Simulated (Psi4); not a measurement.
# HSE06/6-311+G(d,p) run of C3H2O (propiolaldehyde)

What is the vertical singlet–triplet gap of C3H2O (propiolaldehyde) at HSE06/6-311+G**? 

The calculation is run with Psi4 1.11.

2 further runs of the same task are left out: 1 that didn't finish, 1 set aside as unsound or not needed.

### 1 Starting point

The species is C3H2O (6 atoms), meant as a singlet with charge 0. SMILES: `C#CC=O`. The shape is that of a PBE0-D4/def2-TZVP optimisation.

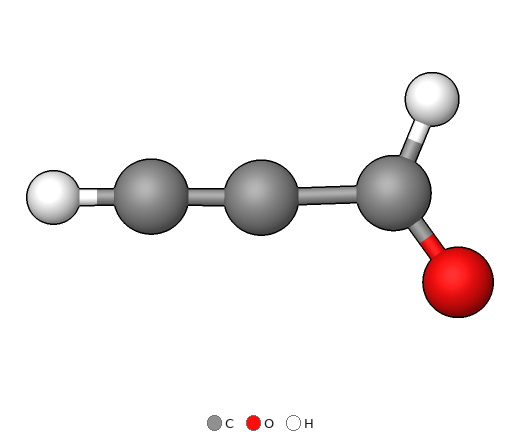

The structure, seen from a chosen angle (carbon grey, oxygen red, hydrogen white).

### 2 The energy at HSE06/6-311+G(d,p)

File job.inp:

```
memory 1600 MB

molecule {
  0 1
  C     -0.68426983     2.01879442    -1.94981942
  C     -0.18179165     0.38852769    -0.45088865
  C      0.51551729    -1.50214330     1.38781487
  O     -0.60301161    -3.45800984     1.68072242
  H     -1.15896903     3.44383689    -3.29095805
  H      2.19208230    -1.01232628     2.53601246
  units bohr
  symmetry c1
  no_reorient
  no_com
}

set {
  basis 6-311+G**
  puream true
  e_convergence 1e-09
  d_convergence 1e-08
  scf_type pk
  dft_radial_points 99
  dft_spherical_points 590
}

e, wfn = energy("hse06", return_wfn=True)
print_variables()
```

Started as:

```sh
$ psi4 -i job.inp -o job.out -n 1
```

job.out (excerpt; [...] marks lines left out):

```text
[...]
  Running in c1 symmetry.
[...]
  Nuclear repulsion =   89.271270731418653
[...]
  Multiplicity = 1
[...]
  Nalpha       = 14
  Nbeta        = 14
[...]
    Number of basis functions: 100
[...]
   @RKS iter   1:  -190.25587910329889   -5.04706e-01   7.04956e-03 DIIS/ADIIS
[...]
   @RKS iter  11:  -190.49492356181975   -1.97986e-10   7.32739e-09 DIIS
[...]
    Orbital Energies [Eh]
    ---------------------
    Doubly Occupied:
       1A    -19.211982     2A    -10.331212     3A    -10.249573
       4A    -10.241462     5A     -1.091988     6A     -0.807260
       7A     -0.690353     8A     -0.565019     9A     -0.527549
      10A     -0.472163    11A     -0.429004    12A     -0.317832
      13A     -0.316407    14A     -0.288620
[...]
  @RKS Final Energy:  -190.49492356181975
   => Energetics <=
    Nuclear Repulsion Energy =             89.2712707314186531
    One-Electron Energy =                -434.2844857112440309
    Two-Electron Energy =                 174.1591641655526530
    DFT Exchange-Correlation Energy =     -19.6408727475470357
    Empirical Dispersion Energy =           0.0000000000000000
    VV10 Nonlocal Energy =                  0.0000000000000000
    Total Energy =                       -190.4949235618197463
[...]
 Multipole Moments:
 ------------------------------------------------------------------------------------
     Multipole            Electronic (a.u.)      Nuclear  (a.u.)        Total (a.u.)
 ------------------------------------------------------------------------------------
 L = 1.  Multiply by 2.5417464519 to convert [e a0] to [Debye]
 Dipole X            :          6.2934859           -5.8942447            0.3992412
 Dipole Y            :         20.8745209          -19.8014952            1.0730256
 Dipole Z            :         -6.9616186            6.6134746           -0.3481440
 Magnitude           :                                                    1.1966544
[...]
```

Run time: 17 s. Hardware: 1 thread of AMD EPYC 9R45 (Zen 5), shared host; peak memory 0.79 GiB.

### 3 The triplet at the same level

File job.json:

```json
{
  "schema_name": "qcschema_input",
  "schema_version": 1,
  "molecule": {
    "schema_name": "qcschema_molecule",
    "schema_version": 2,
    "symbols": ["C", "C", "C", "O", "H", "H"],
    "geometry": [-0.68426983, 2.01879442, -1.94981942, -0.18179165, 0.38852769, -0.45088865, 0.51551729, -1.5021433, 1.38781487, -0.60301161, -3.45800984, 1.68072242, -1.15896903, 3.44383689, -3.29095805, 2.1920823, -1.01232628, 2.53601246],
    "molecular_charge": 0,
    "molecular_multiplicity": 3,
    "fix_symmetry": "c1"
  },
  "driver": "energy",
  "model": {
    "method": "hse06",
    "basis": "6-311+G**"
  },
  "keywords": {
    "reference": "uks",
    "puream": true,
    "e_convergence": 1e-09,
    "d_convergence": 1e-08,
    "scf_type": "pk",
    "dft_radial_points": 99,
    "dft_spherical_points": 590,
    "maxiter": 100,
    "scf_properties": ["LOWDIN_CHARGES", "MULLIKEN_CHARGES", "MAYER_INDICES"]
  }
}
```

Started as:

```sh
$ psi4 --qcschema job.json -n 1 --memory 1600MB
```

stdout (excerpt; [...] marks lines left out):

```text
[...]
  Running in c1 symmetry.
[...]
  Nuclear repulsion =   89.271270731418667
[...]
  Multiplicity = 3
[...]
  Nalpha       = 15
  Nbeta        = 13
[...]
    Number of basis functions: 100
[...]
   @UKS iter   1:  -190.09625484803766   -3.45082e-01   7.13652e-03 ADIIS/DIIS
[...]
   @UKS iter  16:  -190.37943466581564    1.01096e-10   7.66178e-09 DIIS
[...]
   @S^2 Observed:                2.015718782E+00
[...]
  @UKS Final Energy:  -190.37943466581564
   => Energetics <=
    Nuclear Repulsion Energy =             89.2712707314186673
    One-Electron Energy =                -433.9205865810178011
    Two-Electron Energy =                 173.9116990648178955
    DFT Exchange-Correlation Energy =     -19.6418178810344095
    Empirical Dispersion Energy =           0.0000000000000000
    VV10 Nonlocal Energy =                  0.0000000000000000
    Total Energy =                       -190.3794346658156371
[...]
 Multipole Moments:
 ------------------------------------------------------------------------------------
     Multipole            Electronic (a.u.)      Nuclear  (a.u.)        Total (a.u.)
 ------------------------------------------------------------------------------------
 L = 1.  Multiply by 2.5417464519 to convert [e a0] to [Debye]
 Dipole X            :         -0.3980814            0.7469126            0.3488312
 Dipole Y            :         -1.7305406            1.9709284            0.2403878
 Dipole Z            :          0.7764495           -0.6274852            0.1489644
 Magnitude           :                                                    0.4490656
[...]
  Mulliken Charges: (a.u.)
   Center  Symbol    Alpha    Beta     Spin     Total
       1     C     4.04248  3.57635  0.46612 -1.61883
       2     C     2.23165  2.32154 -0.08988  1.44681
       3     C     3.41631  2.87352  0.54279 -0.28982
       4     O     4.46485  3.46369  1.00116  0.07146
       5     H     0.40853  0.42644 -0.01791  0.16503
       6     H     0.43618  0.33847  0.09772  0.22535
   Total alpha = 15.00000, Total beta = 13.00000, Total charge = -0.00000
  Lowdin Charges: (a.u.)
   Center  Symbol    Alpha    Beta     Spin     Total
[...]
```

The result, in JSON:

```text
{
 "driver": "energy",
 "model": {
  "method": "hse06",
  "basis": "6-311+G**"
 },
 "success": true,
 "return_result": -190.37943466581564,
 "properties": {
  "calcinfo_nbasis": 100,
  "calcinfo_nmo": 100,
  "calcinfo_nalpha": 15,
  "calcinfo_nbeta": 13,
  "calcinfo_natom": 6,
  "nuclear_repulsion_energy": 89.27127073141867,
  "return_energy": -190.37943466581564,
  "scf_one_electron_energy": -433.9205865810178,
  "scf_two_electron_energy": 173.9116990648179,
  "scf_xc_energy": -19.64181788103441,
  "scf_dipole_moment": [0.3488312174701398, 0.24038780965762596, 0.14896436147083214],
  "scf_total_energy": -190.37943466581564,
  "scf_iterations": 16
 }
}
```

Wall time 32 s (1 thread of AMD EPYC 9R45 (Zen 5), shared host); peak memory 0.79 GiB.

### 4 Outcome

At HSE06/6-311+G**:

```
                                        quantity          value
                           singlet: total energy  -190.49492 Eh
                          singlet: dipole moment         3.04 D
                            singlet: HOMO energy       -7.85 eV
                            singlet: LUMO energy       -2.64 eV
                          singlet: HOMO–LUMO gap        5.21 eV
                           triplet: total energy  -190.37943 Eh
                          triplet: dipole moment         1.14 D
     triplet: HOMO energy (highest over α and β)       -4.66 eV
                                   triplet: ⟨S²⟩          2.016
vertical energy of the triplet above the singlet       3.143 eV
```

What this shows: At this shape the triplet lies 3.14 eV (303 kJ/mol) above the singlet. Mulliken charges (triplet) run from -1.62 on C1 to +1.45 on C2; in a basis this large or diffuse they mean little.
